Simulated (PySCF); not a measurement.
## Electronic structure of C4H6BFP (SMILES [H]/[C]=C/C=C\B(F)P) (doublet) in real space

Input file:

```
{"job": {"kind": "epr", "basis": "pcH-1"}, "charge": 0, "multiplicity": 2}
C      2.109228    -1.001808    -1.539269
C      1.223062    -0.502053    -0.734403
C      0.861264     0.896653    -0.640910
C     -0.084062     1.394730     0.177115
B     -1.016645     0.628991     1.140921
F     -1.558667     1.315410     2.142888
P     -1.426690    -1.236670     1.067240
H      2.529360    -1.945581    -1.793525
H      0.666395    -1.154510    -0.028680
H      1.433149     1.561202    -1.277046
H     -0.208545     2.472664     0.165911
H     -1.814594    -1.280085    -0.259662
H     -2.717643    -1.148456     1.561690
```

Launched as:

```sh
OMP_NUM_THREADS=1 python probes_run.py task.json out
```

Geometry: GFN2-xTB.

Computed with UKS B3LYP, pcH-1 on B C F H P, non-relativistic, mean-field spin-orbit, GIAO in PySCF.

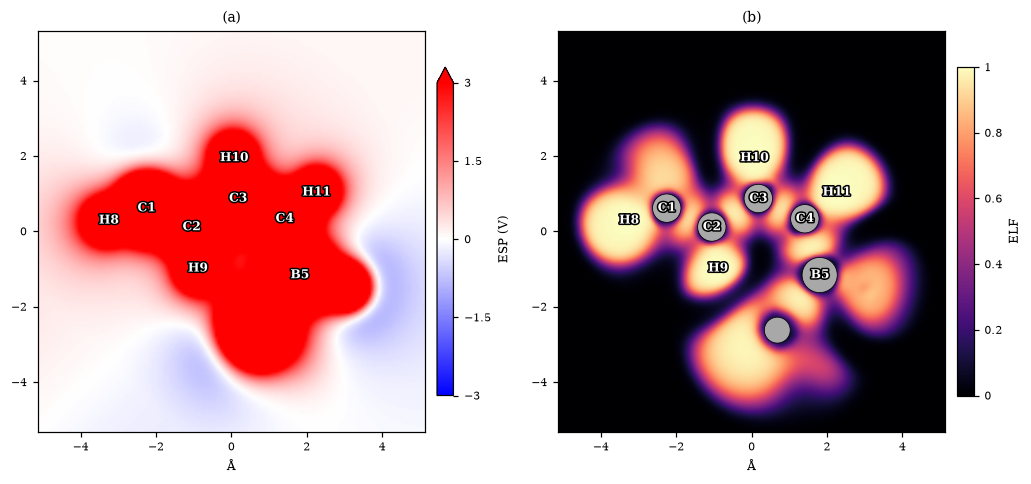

Figure 1. (a) electrostatic potential; (b) ELF on the plane of atoms C3, C4 and B5. Grey discs cover the atomic cores in the ELF map.

Question: What do the fields say about this system?

Answer: The plane passes through C, B and H nuclei.
C–C (1.30 Å): the ELF peaks at about 0.90 between the atoms: a short, multiple covalent bond.
C–B (1.54 Å): the ELF peaks at about 1 between the atoms: a shared electron pair.
C–H (1.06 Å): the ELF climbs to about 1 towards the hydrogen, as it does in any bond to H; a covalent bond by its length.
C–C (1.35 Å): the ELF peaks at about 0.95 between the atoms (a covalent bond).
C–C (1.45 Å): the ELF peaks at about 0.95 between the atoms, as expected for a covalent bond.
The ELF also peaks beside P7 and F6, away from the bonds: non-bonding electrons, paired or unpaired.
In this plane, outside the dense part of the molecule, the potential is most negative (−0.8 V) near F6, which lies off the plane.

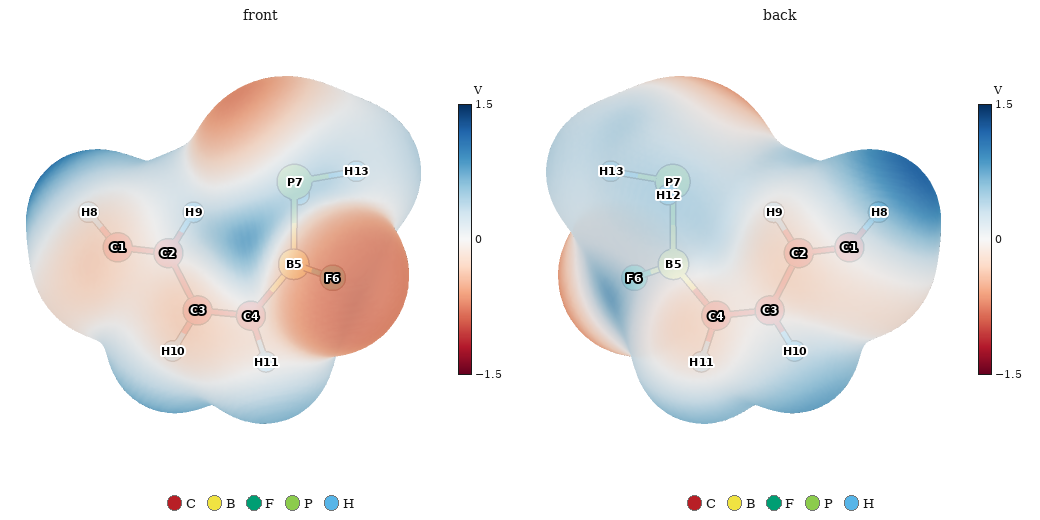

Figure 2. The molecular electrostatic potential painted on the density surface at 0.001 e/bohr³, seen from the front and from behind; the colour scale runs from red (negative) to blue (positive).

Question: Describe the electrostatic potential map.

Answer: The most negative region (about −0.8 V, or −18 kcal/mol for a unit charge) lies over F6, the most positive (about +1.1 V, or +25 kcal/mol for a unit charge) over H8.

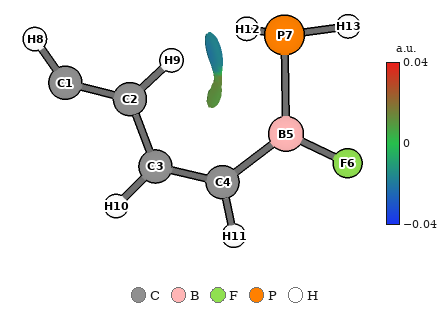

Figure 3. Non-covalent interaction (NCI) plot: the surface where the reduced density gradient is 0.4, for densities under 0.05 a.u., coloured by sign(λ₂)ρ; seen at a tilt.

Question: Which non-covalent interactions does the plot reveal?

Answer: H9···P7 (2.4 Å): a weak contact, attractive (blue-green) on one side and crowded (olive to red) on the other.

The PySCF run behind this (13 atoms in its input) took 70 s of wall time on one thread of Arm Neoverse V1, with a peak memory of 0.89 GiB. The host was shared, so the time is rough.
